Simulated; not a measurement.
| atom | x (Å) | y (Å) | z (Å) |
| --- | --- | --- | --- |
| Ge | 1.6070 | 0.2108 | -0.5027 |
| Si | 2.7954 | -1.5112 | 0.5165 |
| Si | 0.6161 | 0.8218 | 1.6562 |
| H | 3.4308 | -2.6431 | -0.2334 |
| H | 3.3400 | -1.5281 | 1.9141 |
| H | 0.3656 | 2.2985 | 1.6949 |
| H | 1.4250 | 0.4616 | 2.8665 |
| H | -0.7151 | 0.1406 | 1.7697 |

Geometry: PBE0-D3(BJ)/def2-SVP.

Theory: isolated molecule in a Gaussian basis; Kohn-Sham density functional theory, functional PBE0.

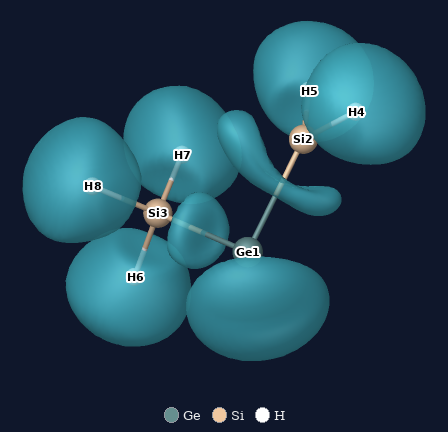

GeH5Si2 (doublet). Isosurface of the electron localisation function at 0.8 (cyan), seen at an oblique angle. Only the valence region is drawn (cores and ρ < 0.01 e/Å³ removed).

Question: Describe the localisation domains.

Answer: The surface consists of one region between bonded Ge–Si atoms (shared pairs), five regions around hydrogen nuclei, one region on Si in which the atom's valence shell and bonds are merged and one lobe on Ge, pointing away from the bonds (non-bonding electrons).

Values along some short contacts:
Si–Ge (2.33 Å): the ELF peaks at about 0.90 between the atoms; a shared electron pair. Si–H (1.50 Å): the ELF climbs to about 1 towards the hydrogen, as it does in any bond to H.

The run behind this (8 atoms in its input) needed 13 s (wall time) on 2 threads of Intel Xeon Platinum 8259CL (Skylake/Cascade Lake). Launch command: `dft run input.yaml --threads 2 --pin off --max-ram 4350MiB --events-out events.jsonl --progress --plain --runs-dir runs`. The host was shared, and the program was a development build.
